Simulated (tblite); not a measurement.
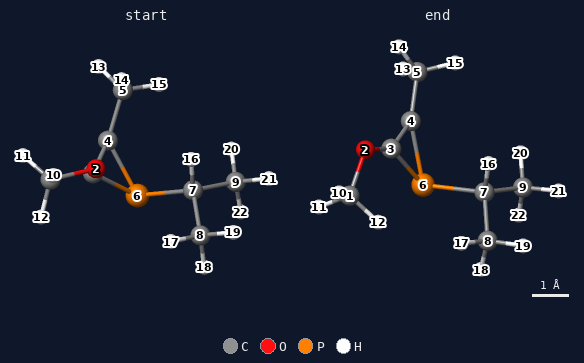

The structure of C₇H₁₃OP before (left) and after (right) a relaxation, at one scale.

Style: ball-and-stick. Shown at a tilt.

Computed with tblite 0.8.0, GFN2-xTB geometry optimisation, gas phase. 

Question: Describe what moved and what it gained.

Answer: The energy falls by 1.425 eV in 150 geometry steps. The largest move after the best rigid fit is that of H11, 1.46 Å. Largest moves by element: H 1.46 Å, O 0.84 Å, C 0.83 Å, P 0.52 Å. Near-neighbour distances that change, for instance: C4–P6 1.778 → 1.847 Å, P6–C7 1.859 → 1.907 Å, O2–C3 1.358 → 1.328 Å, C1–O2 1.427 → 1.414 Å. Among the angles between lasting bonds that change: O2–C3–C4 123.8° → 145.5°, C3–C4–C5 131.8° → 146.7°, O2–C3–P6 130.1° → 144.9°. The run took 1.3 s on 1 thread of Arm Neoverse V1, on a shared host.
